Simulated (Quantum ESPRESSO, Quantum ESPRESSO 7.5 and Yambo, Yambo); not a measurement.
## How the form of the self-energy moves the gap of CdCl2 (1T monolayer)

Aim: compare treatments of exchange, screening and correlation for the gap of CdCl2 (1T monolayer).

Method: PBE and many-body steps on it, plane waves, in Quantum ESPRESSO 7.5 and Yambo 5.3.0.

## Step 1: Set-up

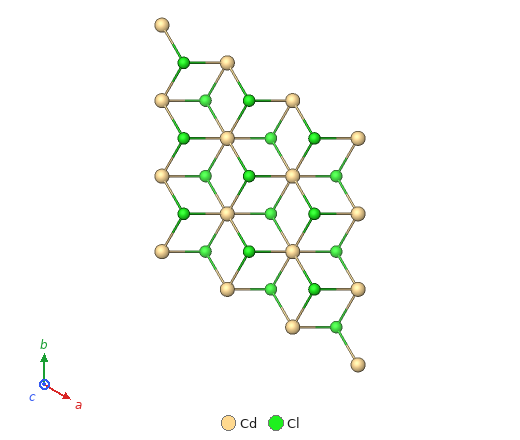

Start, viewed from above; cadmium orange, chlorine green. 3×3×1 cells are drawn. Some periodic images of atoms are drawn too.

The cell holds 3 atoms: 1 Cd and 2 Cl. Cell: a = 3.905 Å, b = 3.905 Å, c = 15.000 Å, α = 90.0°, β = 90.0°, γ = 120.0°. Vacuum lies along c.

As a file:

```cif
data_structure
_symmetry_space_group_name_H-M 'P 1'
_symmetry_Int_Tables_number 1
_cell_length_a 3.9046
_cell_length_b 3.9046
_cell_length_c 15.0000
_cell_angle_alpha 90.000
_cell_angle_beta 90.000
_cell_angle_gamma 120.000
_cell_volume 198.05
loop_
_atom_site_label
_atom_site_type_symbol
_atom_site_fract_x
_atom_site_fract_y
_atom_site_fract_z
_atom_site_occupancy
Cd1 Cd 0.00000 0.00000 0.50000 1
Cl2 Cl 0.33333 0.66667 0.59577 1
Cl3 Cl 0.66667 0.33333 0.40423 1
```

The structure was relaxed with PBE. The runs that relaxed it are not among those shown.

## Step 2: Empty states on the mesh, 6×6×1 mesh, 535 bands

This step: Quantum ESPRESSO 7.5; DFT, PBE, plane waves, norm-conserving pseudopotentials.

The sums over transitions need many empty states on a uniform mesh; this step solves for them.

pw.in

```
&control
  calculation = 'nscf'
  prefix = 'x'
  outdir = 'o'
  pseudo_dir = 'pseudo'
/
&system
  ibrav = 0
  nat = 3
  ntyp = 2
  ecutwfc = 94.0
  nbnd = 535
  force_symmorphic = .true.
/
&electrons
  conv_thr = 1e-9
  electron_maxstep = 80
  diago_full_acc = .true.
  diago_thr_init = 5e-6
/
ATOMIC_SPECIES
  Cd 112.41 Cd.upf
  Cl 35.45 Cl.upf
CELL_PARAMETERS angstrom
  3.9045646920 -0.0000000000 0.0000000000
  -1.9522823460 3.3814522140 0.0000000000
  0.0000000000 0.0000000000 15.0000000000
ATOMIC_POSITIONS crystal
  Cd 0.0000000000 0.0000000000 0.5000000000
  Cl 0.3333333333 0.6666666667 0.5957725174
  Cl 0.6666666667 0.3333333333 0.4042274826
K_POINTS automatic
  6 6 1 0 0 0
```

Launch:

```console
$ OMP_NUM_THREADS=1 mpirun -n 4 pw.x -nk 4 -in pw.in > pw.out
```

The log of the run:

```text
Program PWSCF v.7.5 starts

     This program is part of the open-source Quantum ESPRESSO suite
     for quantum simulation of materials; please cite
         "P. Giannozzi et al., J. Phys.:Condens. Matter 21 395502 (2009);
         "P. Giannozzi et al., J. Phys.:Condens. Matter 29 465901 (2017);
         "P. Giannozzi et al., J. Chem. Phys. 152 154105 (2020);
     in publications or presentations arising from this work. More details at

     Atomic positions and unit cell read from directory:
     o/x.save/

     Message from routine setup:
[...]
24.8682  25.4252  25.6410  25.8169  26.0554  26.3578  26.4900  26.6756
     [... 55 further rows ...]
   106.7045 106.8058 106.9218 107.0613 107.1899 107.3048 107.3137 107.5261
   107.6805 107.7393 107.9835 108.3772 108.4217 108.4805 108.7008

          k = 0.0000-0.5774 0.0000 ( 20568 PWs)   bands (ev):

     [... further k-points ...]

     highest occupied, lowest unoccupied level (ev):    -3.5898    0.3137

     XML data file, pseudopotentials, collected wavefunctions

=------------------------------------------------------------------------------=
   JOB DONE.
=------------------------------------------------------------------------------=
```

Run time: 6.2 min. Hardware: 4 MPI ranks of Arm Neoverse V2, shared host; peak memory 3.9 GiB; 25 min of CPU time.

This step gave:

```yaml
gap: 3.904 eV
k_of_the_valence_top: 0, 0, 0
k_of_the_conduction_bottom: 0, 0, 0
least_direct_gap: 3.904 eV
k_points_computed: 7
lowest_point_of_the_top_converged_band_above_the_valence_top: 111.2528 eV
```

On this mesh the gap is 3.904 eV.

The density comes from a self-consistent run that is not shown.

## Step 3: Conversion and set-up

This step: Yambo 5.3.0; conversion and set-up on PBE, plane waves, norm-conserving pseudopotentials.

The states are converted to the many-body program's format and the q mesh is built.

Launch:

```console
$ (cd o/x.save; p2y > p2y.log; mv SAVE ../..); yambo > setup.log
```

The log of the run:

```text
 Yambo, version 5.3.0

 [02] CORE Variables Setup
 =========================

  [02.01] Unit cells
  ==================

  Cell kind             :  HCP
  Atoms in the cell     :  Cd  Cl
  number of Cd atoms    :  1
  number of Cl atoms    :  2

  List of atomic masses
  Mass of Cd    :  112.4100
  Mass of Cl    :  35.45000

  List of atomic coordinates    : [cc]
  Cd1       :   0.00000   0.00000  14.17295  order 1
  Cl1       : -0.36893E-09   4.2600       16.888      order 2
  Cl2       :   3.68928   2.13001  11.45819  order 3

[...]
BZ  Q-points                                      :   36

 K/Q-points units:
 rlu = crystal or reduced units; cc = cartesian coordinates; iku = interal k-units

 Q [1]          [rlu]:  0.000000  0.000000  0.000000
 Q [2]          [rlu]: -0.28580E-17  0.16667       0.0000
 Q [3]          [rlu]: -0.57161E-17  0.33333       0.0000
 Q [4]          [rlu]:  0.85741E-17 -0.50000       0.0000
 Q [5]          [rlu]:  0.166667  0.166667  0.000000
 Q [6]          [rlu]:  0.166667  0.333333  0.000000
 Q [7]          [rlu]:  0.333333  0.333333  0.000000

  [03.01] X indexes
  =================

   [03.01.01] Sigma indexes
   ========================

 [06] Game Over & Game summary
```

## Step 4: G0W0, Godby-Needs plasmon pole

G0W0 replaces the xc potential by the self-energy, built once from these orbitals. Only a window of levels is corrected, while the sums run over the empty bands that the input names.

This step: G0W0 on PBE, plane waves, norm-conserving pseudopotentials.

gw2.in

```
HF_and_locXC
gw0
dyson
ppa
em1d
rim_cut
rim_w
RandQpts= 3000000
RandGvec= 100 RL
CUTGeo= "slab z"
RandGvecW= 9 RL
EXXRLvcs= 94 Ry
VXCRLvcs= 376 Ry
Chimod= "HARTREE"
% BndsRnXp
 1 | 258 |
%
NGsBlkXp= 13 Ry
% LongDrXp
 1 | 1 | 0 |
%
% GbndRnge
 1 | 258 |
%
DysSolver= "n"
ExtendOut
PPAPntXp= 27.21138 eV
% QPkrange
 1 | 1 | 16 | 19 |
%
```

Launch:

```console
$ OMP_NUM_THREADS=1 mpirun -n 4 yambo -F gw2.in -J gw2 -C gw2 > gw2.log
```

The log of the run:

```text
 Yambo, version 5.3.0

 [02] CORE Variables Setup
 =========================

  [... cell, symmetries and grids as in the set-up ...]

  [02.05] Energies & Occupations
  ==============================

  [X] === General ===
  [X] Electronic Temperature                        :  0.000000  0.000000 [eV K]
  [X] Bosonic    Temperature                        :  0.000000  0.000000 [eV K]
  [X] Finite Temperature mode                       : no
  [X] El. density                                   :  0.17168E+24 [cm-3]
  [X] Fermi Level                                   : -3.589773 [eV]

  [X] === Gaps and Widths ===
  [X] Conduction Band Min                           :  3.903520 [eV]
  [X] Valence Band Max                              :  0.000000 [eV]
  [X] Filled Bands                                  :  17
  [X] Empty Bands                                   :    18   535
  [X] Direct Gap                                    :  3.903520 [eV]
  [X] Direct Gap localized at k                     :  1
  [X] Indirect Gap                                  :  3.903520 [eV]
  [X] Indirect Gap between kpts                     :  1  1
  [X] Last valence band width                       :  0.215208 [eV]
  [X] 1st conduction band width                     :  1.400681 [eV]

 [03] Transferred momenta grid and indexing
 ==========================================

 IBZ Q-points                                      :   7
 BZ  Q-points                                      :   36

 K/Q-points units:
 rlu = crystal or reduced units; cc = cartesian coordinates; iku = interal k-units

 Q [1]          [rlu]:  0.000000  0.000000  0.000000
 Q [2]          [rlu]: -0.28580E-17  0.16667       0.0000
 Q [3]          [rlu]: -0.57161E-17  0.33333       0.0000
 Q [4]          [rlu]:  0.85741E-17 -0.50000       0.0000
 Q [5]          [rlu]:  0.166667  0.166667  0.000000
 Q [6]          [rlu]:  0.166667  0.333333  0.000000
 Q [7]          [rlu]:  0.333333  0.333333  0.000000

 [04] Coloumb potential Random Integration (RIM)
 ===============================================

 Performing RIM of v_slab

  [04.01] RIM initialization
  ==========================

  * Diagonal components only detected *

  8 x (sBL volume)        :  0.041244 [a.u.]
  sBZ random points       :  3000000
  Points outside the sBZ  :  24000829
  RL volume               :  0.185599 [a.u.]
  Integrated volume       :  0.185593 [a.u.]

  [04.02] RIM integrals
  =====================

  Gamma point sphere radius             :  0.038480 [a.u.]
  Points outside the sphere             :  2398884
  [Int_sBZ(q=0) 1/q^2]*(Vol_sBZ)^(-1/3) =:  7.481119
                                 should be <:  7.795600

  Summary of Coulomb integrals for non-metallic bands |Q|[au] RIM/Bare

  Q [1] 0.100000E-4 0.959659 * Q [2] 0.163880 0.993965
  Q [5] 0.283849 1.023605 * Q [3] 0.327760 1.022740
  Q [6] 0.433586 1.017396 * Q [4] 0.491641 1.014567
  Q [7] 0.567698 1.011260
  Non-periodic chartesian directions : none
  Optical renormalization            :  28.34589 [au]
  Polarizability dimension           : length

 [05] Coloumb potential CutOffslab
 =================================

 Cut directionsZ
 Slab Cutoff:Z
 Symmetry test passed : yes

 [WARNING] [Xp] User bands 1-258 break level degeneracy

 [06] Dipoles
 ============

  [06.01] Setup: observables and procedures
  =========================================

  [WARNING] [x,Vnl] slows the Dipoles computation. To neglect it rename the ns.kb_pp file

 [07] Dynamic Dielectric Matrix (PPA)
 ====================================

 [WR./gw2//ndb.pp]---------------------------------------------------------------
  Brillouin Zone Q/K grids (IBZ/BZ)                :    7   36    7   36
  RL vectors                                       :  24237 [WF]
  Coulomb cutoff potential                         : slab z
  Electronic Temperature                           :  0.000000 [K]
  Bosonic    Temperature                           :  0.000000 [K]
  PPA    diel. fun.  energies                      : Perdew, Burke & Ernzerhof(X)+Perdew, Burke & Ernzerhof(C)
  wavefunctions                                    : Perdew, Burke & Ernzerhof(X)+Perdew, Burke & Ernzerhof(C)
  Global Gauge                                     : length
  X matrix size                                    :  1095
  X band range                                     :    1  258
  X e/h energy range                               : -1.000000 -1.000000 [eV]
  X Time ordering                                  : R
  X Hxc Kernel                                     : HARTREE
  X Drude frequency                                :  0.000000  0.000000
  X poles                                          :  100.0000 [o/o]
  RL vectors in the sum                            :  24237
  [r,Vnl] included                                 : yes
  Field direction                                  :  0.707107E-5  0.707107E-5   0.00000
  BZ energy Double Grid                            : no
  BZ energy DbGd points                            : 0
  BZ Q point size factor                           : -1.000000
  X Optical Averaged directions                    : none

 [08] Local Exchange-Correlation + Non-Local Fock
 ================================================

 [VXC] Plane waves :  164551
 [EXS] Plane waves :  20607

 QP @ state[ 1 ] K range:  1  1
 QP @ state[ 1 ] b range:  16  19

 [xc] Functional : Perdew, Burke & Ernzerhof(X)+Perdew, Burke & Ernzerhof(C)
 [xc] LIBXC used to calculate xc functional
  PP Number of Atomic Species                      :  2
  NLCC RL compoments                               :  164551
  PP Number of Atomic Species                      :  2
  NLCC RL compoments                               :  164551

 [xc] E_xc :  -21.15712 [Ha]
      E_xc :  -42.31423 [Ry]

  Local XC kind (lXC) : Perdew, Burke & Ernzerhof(X)+Perdew, Burke & Ernzerhof(C)
  Non-Local XC kind (nlXC) : Hartree-Fock

  Corrections @ K [1] :  [eV]
 <16|nlXC|16> = -20.33691  0.27132E-17 <16|lXC|16> = -16.08503 -0.37763E-15
 <17|nlXC|17> = -20.33690 -0.22233E-16 <17|lXC|17> = -16.08503 -0.40741E-34
 <18|nlXC|18> = -7.471632  0.19381E-17 <18|lXC|18> = -11.55470 -0.56645E-15
 <19|nlXC|19> = -4.500521 -0.62687E-18 <19|lXC|19> = -8.551717  0.23353E-28

 [09] Dyson equation: Newton solver
 ==================================

  [09.01] RIM-W interpolation
  ===========================

  [WARNING] RIM-W works only for 2D semiconductors with slab cutoff
  Found compatible q grid: 2D
  q_min[ 1 ]:  0.16667      0.40597E-12   0.0000     [rlu]
   0.166667  0.083333  0.000000 [iku]
  q_min[ 2 ]:  0.28580E-17  0.16667       0.0000     [rlu]
   0.28580E-17  0.16667       0.0000     [iku]
  G-vectors :   9
  G-vectors loaded:   61
  Number of interpolated frequencies:  2

  Evaluating coefficients q = 0
  Evaluating coefficients q = 0

  [09.02] RIM-W integrals
  =======================

  8 x (sBL volume)        :  0.041244 [a.u.]
  sBZ random points       :  3000000
  Points outside the sBZ  :  24000829
  RL volume               :  0.185599 [a.u.]
  Integrated volume       :  0.185593 [a.u.]

  [09.03] RIM integrals
  =====================

  Comparison between head Wc = W - v averages: < Wc > [au] RIM-W/RIM

   < -Wc [Q = 1] > 0.151572E-1 0.883732E-5 * < -Wc [Q = 2] > 0.003614 0.003487
   < -Wc [Q = 3] > 0.751013E-3 0.739785E-3 * < -Wc [Q = 4] > 0.270155E-3 0.267632E-3
   < -Wc [Q = 5] > 0.001065 0.001047 * < -Wc [Q = 6] > 0.376362E-3 0.372963E-3
   < -Wc [Q = 7] > 0.188100E-3 0.187231E-3

  Comparison between head Wc = W - v averages: < Wc > [au] RIM-W/RIM

   < -Wc [G = 1,G`=0] > 0.151572E-1 0.883732E-5 * < -Wc [G = 2,G`=0] >-0.001324 0.000000
   < -Wc [G = 3,G`=0] >-0.001324 0.000000 * < -Wc [G = 4,G`=0] > 0.207524E-4  0.00000
   < -Wc [G = 5,G`=0] > 0.207554E-4  0.00000 * < -Wc [G = 6,G`=0] > 0.777469E-4  0.00000
   < -Wc [G = 7,G`=0] > 0.777456E-4  0.00000 * < -Wc [G = 8,G`=0] >-0.192267E-4  0.00000
   < -Wc [G = 9,G`=0] >-0.192270E-4  0.00000

 [10] G0W0 (W PPA)
 =================

 [  GW  ] Bands range     :    1  258
 [GW/PPA] G damping       :  0.100000 [eV]

 QP @ state[ 1 ] K range:  1  1
 QP @ state[ 1 ] b range:  16  19

  Sc/G bands                                       :    1  258
  Sc/G damping                                     :  0.100000 ev
  Sc bands terminator                              : no
  Sx RL components                                 :  20607

  QP @ state[ 1 ] K range                          :  1  1
  QP @ state[ 1 ] b range                          :  16  19
  GF energies kind                                 : Perdew, Burke & Ernzerhof(X)+Perdew, Burke & Ernzerhof(C)
  GF WF`s kind                                     : Perdew, Burke & Ernzerhof(X)+Perdew, Burke & Ernzerhof(C)
  Xs energies kind                                 : Perdew, Burke & Ernzerhof(X)+Perdew, Burke & Ernzerhof(C)
  Xs WF`s kind                                     : Perdew, Burke & Ernzerhof(X)+Perdew, Burke & Ernzerhof(C)

 [14] Game Over & Game summary
```

Numbers from this step:

| Property | Result |
| --- | --- |
| G0W0 gap on the points computed | 6.699 eV |
| starting gap on the mesh | 3.904 eV |
| k of the valence top | 0, 0, 0 |
| k of the conduction bottom | 0, 0, 0 |
| least direct G0W0 gap on the computed points | 6.699 eV |
| Z at the valence top | 0.8020 |
| Z at the conduction bottom | 0.8455 |

The gap on the mesh goes from 3.90 eV to 6.70 eV, a correction of +2.80 eV.

(Part 1 of 2 ends here.)

[Paths, hosts, dates, memory and timing lines, banners, echoed tables and standing remarks are left out of the program output.]

[Logs are printed without paths, hosts, clocks, repeated set-up lines and the standing remarks that a program may print on its own settings, such as how far it seeks lower states.]

[Runs of the session that timed out or met a known fault of the program may be left out.]

[Hosts, paths, dates, database ids (printed as entryN), source tags and the programs' standing remarks are cut or masked in the printed files.]
